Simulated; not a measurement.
## PaB: single-point calculation

The run: single-point calculation of PaB (Fm-3m, 2 atoms in the cell). Method and program: DFT PBE, spin-orbit coupling, plane waves, PAW.

The structure was built on a prototype by a generator; it need not be a known phase. It belongs to a series of runs on one base structure; here: spin-orbit coupling: topological invariants. Figures and captions count atoms from 1; the log counts them from 0 in places.

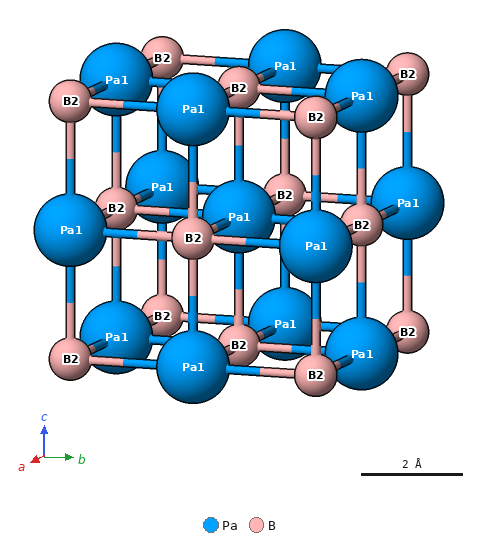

Figure 1. The input geometry (ball-and-stick view of the cell 4 times as large as that of the calculation, set on its symmetry axes, seen slightly off an axis; atoms are numbered from 1 in the order of the input).

## Summary

| quantity | value |
| --- | --- |
| outcome | converged |
| space group (tolerance 0.01 Å) | Fm-3m (225) |
| electrons treated | 16 |
| free energy | −13882.8718 eV |
| Fermi energy | 15.244 eV |
| gap on the k-point mesh | none (metallic) |
| net moment of the cell | 0.00 μB |
| integrated absolute moment | 0.00 μB |
| pressure | −2.49 GPa |
| largest force (length of the vector) | under 0.001 eV/Å |
| hardware | 4 threads of AMD EPYC (Zen 3), 64 GiB of memory available, shared host |
| wall time | 35 s (CPU time 2.2 min) |
| peak memory | 0.83 GiB |

## Input file
```yaml
crystal:
  lattice:
    - [0.0, 2.6159684928, 2.6159684928]
    - [2.6159684928, 0.0, 2.6159684928]
    - [2.6159684928, 2.6159684928, 0.0]
  atoms:
    - { symbol: Pa, position: [0.5, 0.5, 0.5] }
    - { symbol: B, position: [0.0, 0.0, 0.0] }
basis:
  ecutwfc: 420
  ecutrho_ratio: 4
kpoints:
  mp_grid: { grid: [6, 6, 6] }
hamiltonian:
  xc: pbe
scf:
  occupations: { method: gaussian, width: 0.05 }
output:
  forces: true
  stress: true
  eigenvalues: true
  populations: true
  hubbard: { sites: [{ species: Pa, l: f }] }
  topological_invariants: true
magnetization:
  noncollinear: true
  spin_orbit: true
```

Command:
```bash
dft run input.yaml --threads 4 --pin off --max-ram 9216MiB --backend cpu --events-out ev --progress --plain --runs-dir out
```

## Output
```
Pa: projections on atomic orbitals take those of the free atom [Xe 4f14 5d10] 5f2 6s2 6p6 6d1 7s2, of charge +0.00 (hamiltonian.pseudopotentials.projection_atoms); the dataset's partial waves leave at most 6.3e-5 of an orbital's norm unspanned inside its sphere
band count auto-derived: 36 (N_el = 16.0; filled up to band 16; 24 by the electrons, moments and atoms)
Engine: dft, x86_64-unknown-linux-gnu
Pseudopotentials: kind: paw_fr
Pseudopotential: Pa, paw_fr, valence charge 13, recommended cutoff 420 eV (normal), Pa.paw#standard-fr
Pseudopotential: B, paw_fr, valence charge 3, recommended cutoff 420 eV (normal), B.paw#standard-fr
Functional definition: PBE
  parameter kappa = 0.804
  parameter beta = 0.06672455060314922
  exchange = pbe_x(kappa = kappa, mu = beta*pi^2/3)
  correlation = pbe_c(beta = beta)
non-collinear run that drives no moment, with spin-orbit: no starting moment large enough to seed its density (crystal.atoms[].spin), no starting occupations that ask for one, no magnetisation constraint and no magnetic field, so the semilocal B_xc is pinned to zero
Crystal: 2 atoms, lattice volume = 35.804 Å³
Basis set: ecut = 420 eV, 725 PW (Γ), exchange–correlation on 50×50×50 points (8 copies of the dense FFT grid, shifted against one another)
Bands: 36, of which v1, the nominal top of the filled ones, is band 16 counted from 1 (15 counted from 0)
Symmetry: 48 space group operations + 48 with time reversal
Magnetic group: BNS 225.117 (UNI 1619), of the structure as read, at distance tolerance 3.3e-5 Å
k-points: 16 of 216
Projection manifold: j_resolved (fully-relativistic pseudo-atomic orbitals)
Non-local potential: Pa, projectors of the file, l = 0: 3, l = 1: 4, l = 2: 4, l = 3: 6
Non-local potential: B, projectors of the file, l = 0: 2, l = 1: 4, l = 2: 2
PAW form: soft (Blöchl's): semilocal exchange-correlation on the pseudo side does not see the compensation charge
PAW one-centre angular grid: Pa, 590 points (default); XC on 96 Gauss nodes
PAW one-centre angular grid: B, 110 points (default); XC on 64 Gauss nodes
Initial density: superposition of atomic densities (chi_scale 0.1, normalization cell, long waves kept (reshape's long-wave potential 0.00 eV rms))
Initial wavefunctions: pseudopotential atomic-orbital guess
Functional: x = pbe(κ = 0.804, μ = 0.2195149727645171), c = pbe(β = 0.06672455060314922)
SCF iter   1: F=—  HF=-13884.860938 eV  |F-HF|=—  |Δ(HF+E_count)|=         —  Δρ=1.14e-1  dr2=8.28e0  dr2_m=0.00e0 (ungated)  ethr=3.10e-3  |M|=0.00e0 ∫|m|=0.00e0 μB  |m|>n=0.0e0 m-floor=0.0e0 τ_xc=0.0e0  β_m=0.30  ⟨swp⟩=5.1  Hψ=1244  notcnv=0  defer=12
preconditioner: auto → none  [insulator: Δε(μ)=0.137 eV  Ē_g=13.166 eV  σ=0.050 eV  W_gap=0.77  n_scr=8 (ndim 8)  ℏωp=23.2 eV  f_vac=0.000  D(μ)=1.11/eV (n_scr^D=8)  ε∞_Penn≈4.1]
SCF iter   2: F=—  HF=-13882.916417 eV  |F-HF|=—  |Δ(HF+E_count)|=    1.94e0  Δρ=2.41e-2  dr2=2.67e-1  dr2_m=0.00e0 (ungated)  ethr=3.10e-3  |M|=0.00e0 ∫|m|=0.00e0 μB  |m|>n=0.0e0 m-floor=0.0e0 τ_xc=0.0e0  β_m=0.28  ⟨swp⟩=2.8  Hψ=552  notcnv=0  defer=226
SCF iter   3: F=—  HF=-13882.878014 eV  |F-HF|=—  |Δ(HF+E_count)|=   3.84e-2  Δρ=1.51e-2  dr2=5.65e-2  dr2_m=0.00e0 (ungated)  ethr=1.67e-3  |M|=0.00e0 ∫|m|=0.00e0 μB  |m|>n=0.0e0 m-floor=0.0e0 τ_xc=0.0e0  β_m=0.53  ⟨swp⟩=2.1  Hψ=309  notcnv=0  defer=226
SCF iter   4: F=—  HF=-13882.884880 eV  |F-HF|=—  |Δ(HF+E_count)|=   6.87e-3  Δρ=1.20e-2  dr2=6.48e-2  dr2_m=0.00e0 (ungated)  ethr=3.53e-4  |M|=0.00e0 ∫|m|=0.00e0 μB  |m|>n=0.0e0 m-floor=0.0e0 τ_xc=0.0e0  β_m=0.44  ⟨swp⟩=2.8  Hψ=391  notcnv=0  defer=226
SCF iter   5: F=—  HF=-13882.878937 eV  |F-HF|=—  |Δ(HF+E_count)|=   5.94e-3  Δρ=9.26e-3  dr2=3.92e-2  dr2_m=0.00e0 (ungated)  ethr=3.53e-4  |M|=0.00e0 ∫|m|=0.00e0 μB  |m|>n=0.0e0 m-floor=0.0e0 τ_xc=0.0e0  β_m=0.54  ⟨swp⟩=2.0  Hψ=215  notcnv=0  defer=226
SCF iter   6: F=—  HF=-13882.871831 eV  |F-HF|=—  |Δ(HF+E_count)|=   7.11e-3  Δρ=9.86e-4  dr2=3.98e-4  dr2_m=0.00e0 (ungated)  ethr=2.45e-4  |M|=0.00e0 ∫|m|=0.00e0 μB  |m|>n=0.0e0 m-floor=0.0e0 τ_xc=0.0e0  β_m=0.63  ⟨swp⟩=2.4  Hψ=271  notcnv=0  defer=226
SCF iter   7: F=—  HF=-13882.871767 eV  |F-HF|=—  |Δ(HF+E_count)|=   6.47e-5  Δρ=3.06e-4  dr2=3.94e-5  dr2_m=0.00e0 (ungated)  ethr=2.48e-6  |M|=0.00e0 ∫|m|=0.00e0 μB  |m|>n=0.0e0 m-floor=0.0e0 τ_xc=0.0e0  β_m=0.81  ⟨swp⟩=2.4  Hψ=290  notcnv=0  defer=226
SCF iter   8: F=—  HF=-13882.871764 eV  |F-HF|=—  |Δ(HF+E_count)|=   3.02e-6  Δρ=3.75e-5  dr2=6.02e-7  dr2_m=0.00e0 (ungated)  ethr=2.46e-7  |M|=0.00e0 ∫|m|=0.00e0 μB  |m|>n=0.0e0 m-floor=0.0e0 τ_xc=0.0e0  β_m=0.77  ⟨swp⟩=2.1  Hψ=382  notcnv=0  defer=226
SCF iter   9: F=-13882.871764 eV  HF=-13882.871764 eV  |F-HF|=1.51e-8  |Δ(HF+E_count)|=   1.00e-7  Δρ=6.88e-6  dr2=1.87e-8  dr2_m=0.00e0 (ungated)  ethr=6.25e-10  |M|=0.00e0 ∫|m|=0.00e0 μB  |m|>n=0.0e0 m-floor=0.0e0 τ_xc=0.0e0  ⟨swp⟩=9.9  Hψ=1635  notcnv=0
Converged-ψ floor refinement (derivative, response, wavefunction or occupation consumer): ⟨swp⟩=5.6  Hψ=2516  notcnv=0
SCF 1 converged in 9 iterations: F = -13882.871764 eV  dr2 = 1.87e-8
  greatest PAW one-centre occupation: 0.985 electrons in one spin orbital (limit 2), on the Pa atom at site 0 (counted from 0), in its partial waves of l = 0
```

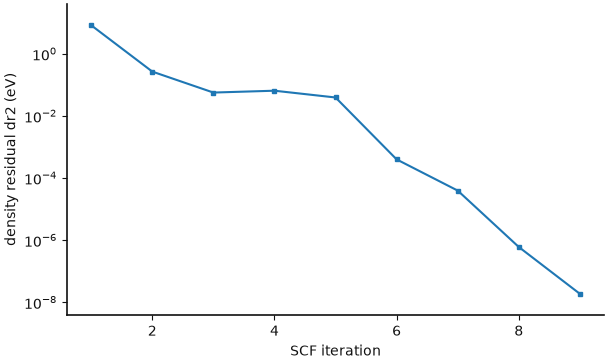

Figure 2. Convergence of the self-consistent field: density residual dr2 against the SCF iteration. The residual falls almost steadily, with no more than small rises.

```
NSCF: frozen V_eff on 28 k-points
SCF converged after 9 iterations
Magnetization: |M| = 0.0000 μB,  M = (+0.0000, +0.0000, +0.0000) μB
Absolute magnetization: 0.0000 μB (∫|m|)
  site 0: m = (+0.0000, +0.0000, +0.0000) μB, |m| = 0.0000 μB  (R = 1.08 Å)
  site 1: m = (+0.0000, +0.0000, +0.0000) μB, |m| = 0.0000 μB  (R = 1.08 Å)
Free energy (F): -13882.871764 eV
Harris-Foulkes:  -13882.871764 eV  (|F-HF|=1.51e-8)
Internal energy: -13882.867710 eV  (E = F + TS)
E sigma→0 (E₀):  -13882.869737 eV
Entropy (-TS):   -0.004053 eV (-2.027 meV/atom)
Fermi energy:    15.243825 eV
--- Per-component energies (eV) ---
  E_band       = 29.150362
  E_kinetic    = 293.061926
  E_local      = -362.791861  (includes V_loc(G=0)·N_el)
  E_nonlocal   = 194.523755
  E_hartree    = 110.757270
  E_xc         = -267.632578
  E_vxc        = -216.679237  (∫ρ·V_xc dr)
  E_paw        = -12610.749596  (= ΣΔE_a)
  E_vpaw       = -100.481311  (= ΣTr[D̂ρ^β])
  E_aug_tail   = 0.000000  (compensation charges beyond the density's cutoff)
  E_ewald      = -1240.036627
  E_smearing   = -0.004053  (= −TS)
  E_closure    = 0.000000  (closes the sum)
  Σ components = -13882.871764   (vs F -13882.871764, Δ=0.00e0)
--- Forces (eV/Å), atoms counted from 1 ---
  atom   1  Pa     0.00000000     0.00000000     0.00000000
  atom   2  B     -0.00000000    -0.00000000     0.00000000
  max |Σ_I F_I| component: 1.81e-29 eV/Å
--- Stress (GPa, compression-positive) ---
       -2.491693      -0.000000       0.000000
        0.000000      -2.491693       0.000000
        0.000000       0.000000      -2.491693
  P = ⅓ Tr σ = -2.4917 GPa (-24.917 kbar)
--- Band table (eV; the first three rows and the last of 16) ---
  k-point 0: bands = ["-26.2253", "-26.2253", "-8.7156", "-8.7156", "0.0651", "0.0651", "0.0651", "0.0651", "7.4467", "7.4467", "14.5904", "14.5904", "14.5904", "14.5904", "14.7160", "14.7160", "15.5279", "15.5279", "16.5146", "16.5146", "16.5146", "16.5146", "16.8963", "16.8963", "17.2469", "17.2469", "17.3629", "17.3629", "17.3629", "17.3629", "19.0013", "19.0013", "19.0013", "19.0013", "20.9496", "20.9496"]
  k-point 1: bands = ["-26.1967", "-26.1967", "-8.8002", "-8.8002", "-0.4169", "-0.4169", "0.0148", "0.0148", "8.3326", "8.3326", "13.9914", "13.9914", "14.2844", "14.2844", "14.3800", "14.3800", "15.2807", "15.2807", "16.2948", "16.2948", "16.3234", "16.3234", "17.0986", "17.0986", "17.3153", "17.3153", "17.5305", "17.5305", "17.6501", "17.6501", "18.7130", "18.7130", "18.7219", "18.7219", "20.9956", "20.9956"]
  k-point 2: bands = ["-26.1389", "-26.1389", "-8.9728", "-8.9728", "-1.1737", "-1.1737", "-0.0832", "-0.0832", "10.0043", "10.0043", "12.7001", "12.7001", "13.6703", "13.6703", "13.8093", "13.8093", "15.5691", "15.5691", "16.0925", "16.0925", "16.1507", "16.1507", "17.0333", "17.0333", "17.1991", "17.1991", "17.3903", "17.3903", "17.5662", "17.5662", "20.1206", "20.1206", "20.1259", "20.1259", "21.3799", "21.3799"]
  k-point 15: bands = ["-26.0710", "-26.0710", "-9.1460", "-9.1460", "-1.3699", "-1.3699", "-0.8885", "-0.8885", "9.1811", "9.1811", "13.7708", "13.7708", "14.2530", "14.2530", "15.3484", "15.3484", "15.8898", "15.8898", "16.1524", "16.1524", "16.3302", "16.3302", "16.9701", "16.9701", "17.0282", "17.0282", "17.1256", "17.1256", "18.0072", "18.0072", "20.4564", "20.4564", "21.8501", "21.8501", "22.9988", "22.9988"]
--- Löwdin populations: 2 sites ---
  site symbol       q [e]
     0     Pa     12.7272
     1      B      3.2461
  spilling = 0.001670 (of n_electrons = 16.000000)
--- Occupation matrices: 1 shell (Löwdin-built; ε = 2.00e-2, provisional) ---
  Pa0 f_5F: site group Oh (m-3m)
  Pa0 f_5F spinor Tr n = 1.3611  λ = 0.055 0.055 0.066 0.066 0.066 0.066 0.084 0.084 0.116 0.116 0.147 0.147 0.147 0.147  [8× xyz 0.25 (T2u 0.73) E5/2u(0.50) | 2× z3 0.33 (T1u 1.00) E1/2u(1.00) | 4× z3 0.32 (T1u 0.96) G3/2u(1.00)]
  Tr n, λ and their labels are of the run-group-symmetrised matrices; stabiliser: 96 of 96 elements of G0×{1,Θ} (closed), max defect 6.9e-16 at τ = 4.2e-3
--- Topological invariants of the lowest 16 bands, as many as the electrons (of this functional, at the state reached) ---
  no Z2 indices: the filled and the empty bands are not found separated everywhere
  by the parities at the time-reversal-invariant momenta: Z2 = 1;(000), z4 = 1, if the filled and the empty bands are apart between them
  bands 16 and 17 are not found separated in these cells of the mesh, within one of each symmetry-equivalent set of those that the search began with, neighbours on one line: 2
    smallest gap kept 3.23e-4 eV, known to 9.3e-4 eV, at k = (0.0000, 0.1895, 0.1895) in reciprocal vectors, cells: 1
    smallest gap kept 7.42e-4 eV, known to 9.2e-4 eV, at k = (0.0002, 0.8107, 0.8107) in reciprocal vectors, cells: 1
  unless the bands touch there, this mesh does not resolve the cell: use a denser kpoints.mp_grid, a higher basis.ecutwfc or a larger scf.n_extra_bands
  where that gap is no wider than the gaps at the run's k-points are known to, converge the SCF further (scf.convergence.dr2_threshold)
  smallest direct gap kept (no minimum is searched for): 3.23e-4 eV, known to 9.3e-4 eV, at k = (0.0000, 0.1895, 0.1895) in reciprocal vectors
  plane       ν
  k1 = 0      –   in a cell that reaches it, or an image of one, bands 16 and 17 are not found separated: smallest gap kept 3.23e-4 eV, known to 9.3e-4 eV, at k = (0.0000, 0.1895, 0.1895) in reciprocal vectors
  k1 = 1/2    0
  k2 = 0      –   in a cell that reaches it, or an image of one, bands 16 and 17 are not found separated: smallest gap kept 3.23e-4 eV, known to 9.3e-4 eV, at k = (0.0000, 0.1895, 0.1895) in reciprocal vectors
  k2 = 1/2    0
  k3 = 0      –   in a cell that reaches it, or an image of one, bands 16 and 17 are not found separated: smallest gap kept 3.23e-4 eV, known to 9.3e-4 eV, at k = (0.0000, 0.1895, 0.1895) in reciprocal vectors
  k3 = 1/2    0
```

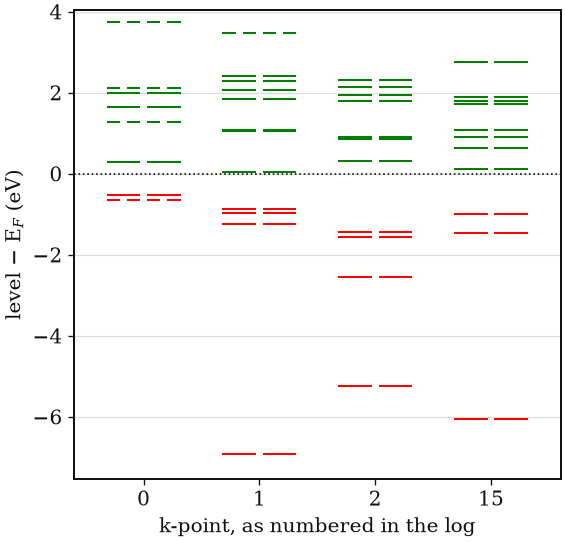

Figure 3. Kohn–Sham levels near the Fermi level (dotted) at the few k-points that the log prints; levels within 0.02 eV of each other stand side by side. The system is metallic on the full mesh.
